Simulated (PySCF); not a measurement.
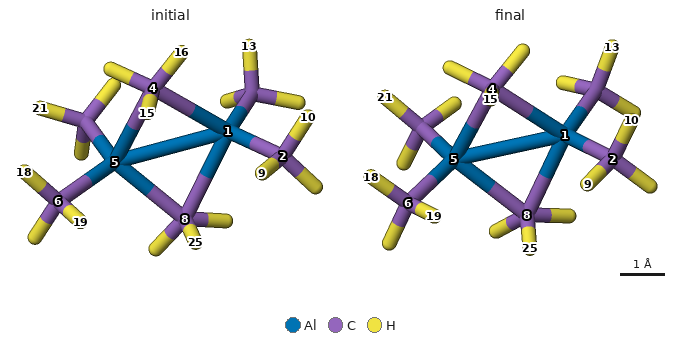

The structure of C₆H₁₈Al₂ before (left) and after (right) a relaxation, at one scale.

Style: stick. Shown from a free direction.

The start comes from GFN2-xTB. Its atoms were then displaced at random by about 0.03 Å.

Method: PBE0-D3(BJ)/def2-SVP geometry optimisation, gas phase (PySCF 2.14.0, density-fitted response routines). 

> Summarise the run.

After 21 geometry steps the energy has fallen by 19.8 kcal/mol. An H atom moves most after the best rigid fit: 0.60 Å. Largest moves by element: H 0.60 Å, C 0.25 Å, Al 0.12 Å. Some distances before and after: Al–C 2.302 → 2.140 Å, Al–C 2.263 → 2.141 Å, Al–C 1.848 → 1.963 Å, C–H 1.199 → 1.101 Å. Among the angles between lasting bonds that change: Al–C–H 161.7° → 140.9°, Al–C–H 158.4° → 141.0°, Al–C–H 96.0° → 109.4°. Among other motions, torsion angles change about Al–C by about 25°, Al–C by about 20°.

Timing: the PBE0-D3(BJ)/def2-SVP geometry optimisation behind this (26 atoms in its input) took 5 min of wall time on 2 threads of Intel Xeon Platinum 8488C, with a peak memory of 1.1 GiB. The host was shared, so the time is rough.
